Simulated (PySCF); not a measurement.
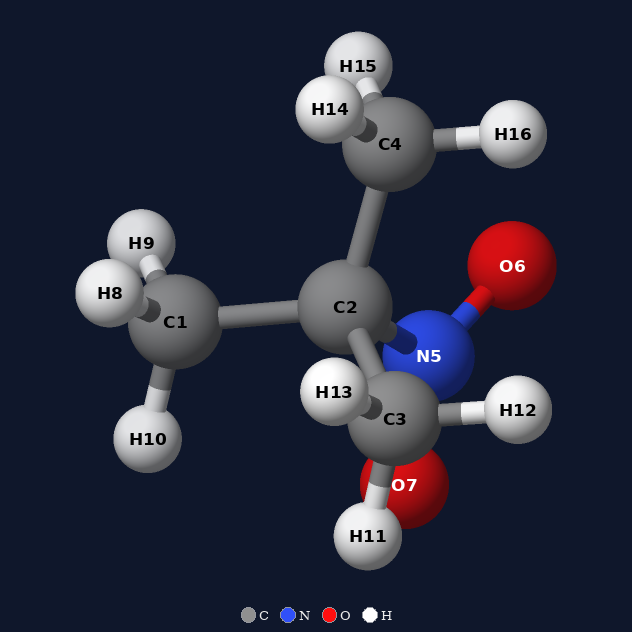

The geometry was computed by an optimisation with PBE0-D3(BJ)/def2-SVP. No frequency run is at hand to confirm it as a minimum. Properties computed with delta-SCF UKS SCAN, pcX-2 on the ionised atom, pcseg-1 elsewhere, spin-free X2C (PySCF 2.14.0).

Give the core-electron binding energies (to vacuum) of C1 1s, C2 1s, N5 1s, O6 1s.

| atom | level | binding energy (eV) |
| --- | --- | --- |
| C1 | 1s | 291.2 |
| C2 | 1s | 292.3 |
| N5 | 1s | 411.4 |
| O6 | 1s | 538.7 |

The PySCF run behind this (16 atoms in its input) needed 36 s (wall time) on one thread of Intel Xeon 6975P-C, with a peak memory of 0.7 GiB. The host was shared with other jobs, which can slow a run.
